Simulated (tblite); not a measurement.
**Saddle-point search, with input and output: C₅H₇As**

The run: saddle-point search of C₅H₇As. Method and program: GFN2-xTB saddle search (eigenvector following) and harmonic vibrations, gas phase (tblite 0.8.0).

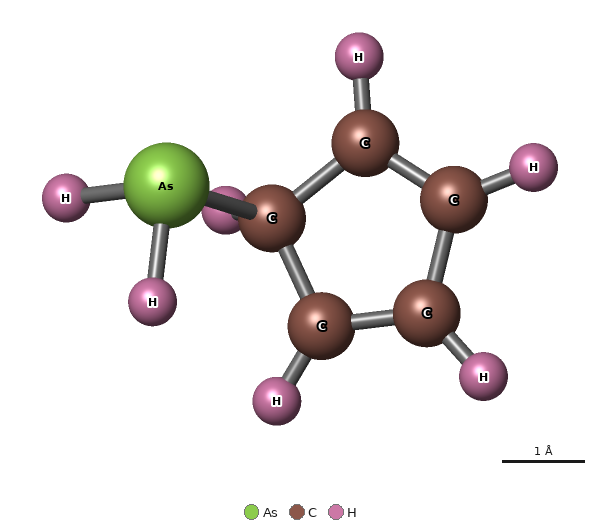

Figure 1. The starting structure (ball-and-stick view, seen at a tilt).

Input:
```
{"job": {"xc": "GFN2-xTB", "basis": "xTB", "kind": "saddle"}, "charge": 0, "multiplicity": 1}
As     2.107874     0.591604     0.295396
C      0.377385    -0.480683     0.456336
C     -0.611060     0.363791     1.168551
C     -1.578654     0.731506     0.310890
C     -1.333435     0.114234    -0.967030
C     -0.216311    -0.630400    -0.889186
H      2.302941     0.312252    -1.165678
H      3.000956    -0.587037     0.587267
H      0.636326    -1.410338     0.963075
H     -0.518975     0.631677     2.208250
H     -2.418626     1.370044     0.522118
H     -1.968907     0.233502    -1.827452
H      0.220486    -1.240153    -1.662538
```

The first line tells a small driver script what to run in tblite; the rest is the geometry in Å.

Launch command:
```bash
OMP_NUM_THREADS=1 python <driver script> task.json out
```

The program's output:
```
step      E/eV     max force
  0    -451.25961   0.0173
  1    -451.26066   0.0156
  2    -451.26068   0.0017
lowest wavenumbers (cm-1): -168.7 102.1 185.7 337.7 537.2 632.2
```

Trajectory as extended XYZ (Å, eV, eV/Å), 3 frames, from step=0 to step=2:
```
13
Properties=species:S:1:pos:R:3:forces:R:3 step=0 energy=-451.25961
As    2.1079    0.5916    0.2954    0.0110  -0.0080   0.0040
C     0.3774   -0.4807    0.4563   -0.0070   0.0020  -0.0070
C    -0.6111    0.3638    1.1686   -0.0040   0.0040  -0.0010
C    -1.5787    0.7315    0.3109   -0.0020   0.0020   0.0080
C    -1.3334    0.1142   -0.9670   -0.0100  -0.0020  -0.0140
C    -0.2163   -0.6304   -0.8892    0.0030   0.0060   0.0080
H     2.3029    0.3123   -1.1657    0.0050   0.0090   0.0030
H     3.0010   -0.5870    0.5873   -0.0010  -0.0150   0.0010
H     0.6363   -1.4103    0.9631    0.0050   0.0040   0.0020
H    -0.5190    0.6317    2.2082    0.0040   0.0090  -0.0060
H    -2.4186    1.3700    0.5221   -0.0050  -0.0070  -0.0010
H    -1.9689    0.2335   -1.8275   -0.0020  -0.0100   0.0090
H     0.2205   -1.2402   -1.6625    0.0010   0.0080  -0.0050
13
Properties=species:S:1:pos:R:3:forces:R:3 step=1 energy=-451.26066
As    2.1297    0.5856    0.2943    0.0050  -0.0100  -0.0030
C     0.3842   -0.4603    0.4404   -0.0040   0.0030  -0.0030
C    -0.6064    0.3753    1.1613   -0.0100   0.0050  -0.0070
C    -1.5929    0.7228    0.3169    0.0090  -0.0030   0.0080
C    -1.3525    0.1095   -0.9644    0.0110  -0.0080   0.0000
C    -0.2190   -0.6115   -0.9013   -0.0130   0.0080  -0.0030
H     2.3510    0.2752   -1.1574   -0.0020   0.0010   0.0080
H     2.9995   -0.6007    0.6290   -0.0060   0.0080  -0.0030
H     0.6350   -1.3951    0.9426   -0.0010   0.0020  -0.0010
H    -0.5036    0.6500    2.1983   -0.0010   0.0000  -0.0030
H    -2.4432    1.3443    0.5383    0.0070  -0.0050   0.0000
H    -2.0029    0.2140   -1.8156    0.0060  -0.0020   0.0060
H     0.2211   -1.2090   -1.6824   -0.0020   0.0020   0.0020
13
Properties=species:S:1:pos:R:3:forces:R:3 step=2 energy=-451.26068
As    2.1297    0.5858    0.2936    0.0010  -0.0010  -0.0010
C     0.3843   -0.4599    0.4396    0.0000   0.0000   0.0000
C    -0.6062    0.3754    1.1611    0.0000   0.0000   0.0000
C    -1.5928    0.7225    0.3172    0.0000   0.0000   0.0000
C    -1.3528    0.1094   -0.9643    0.0000   0.0000   0.0000
C    -0.2193   -0.6109   -0.9019    0.0000   0.0000   0.0000
H     2.3520    0.2724   -1.1567    0.0000   0.0000   0.0010
H     2.9990   -0.5991    0.6313   -0.0010   0.0010   0.0000
H     0.6350   -1.3949    0.9414    0.0000   0.0000   0.0000
H    -0.5030    0.6501    2.1979    0.0000   0.0000   0.0000
H    -2.4430    1.3436    0.5391    0.0000   0.0000   0.0000
H    -2.0034    0.2136   -1.8150    0.0000   0.0000   0.0000
H     0.2206   -1.2081   -1.6833    0.0000   0.0000   0.0000
```

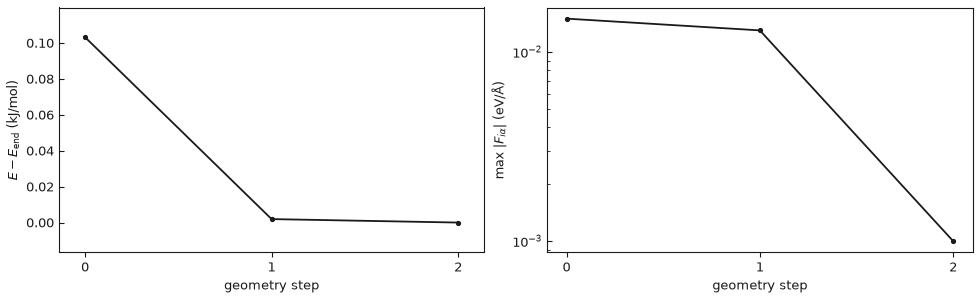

Figure 2. Progress of the saddle-point search, step by step (steps are counted from 0).

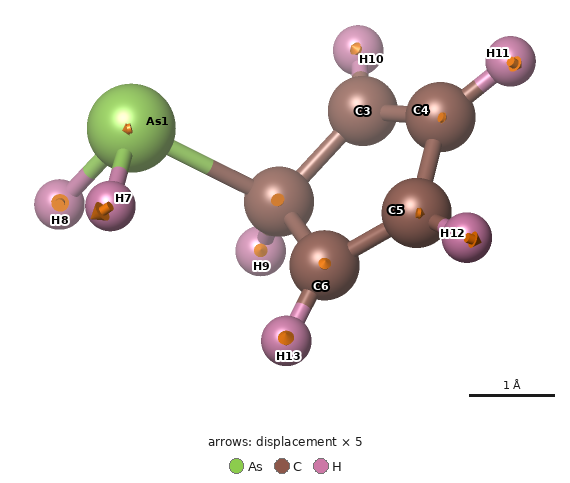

Figure 3. The starting structure with the displacements as orange arrows, magnified 5 times (ball-and-stick view, seen at a tilt). The two geometries are laid on each other by the best rigid fit. The atom that moves furthest after the best rigid fit is H7 (0.064 Å). Largest moves by element: H 0.064 Å, C 0.028 Å, As 0.023 Å. The energy falls by 0.10 kJ/mol in 2 geometry steps. Largest force component: 0.015 eV/Å at the start, 0.001 eV/Å at the end. (Atoms are counted from 1 in the order of the input.)

Summary:

- outcome: converged
- total energy: −451.2607 eV
- point group: C1
- hardware: 1 CPU thread, shared host
- wall time: 0.97 s
- peak memory: 0.19 GiB

Hardware used: one thread of Intel Xeon 6975P-C. The machine was shared with other jobs.
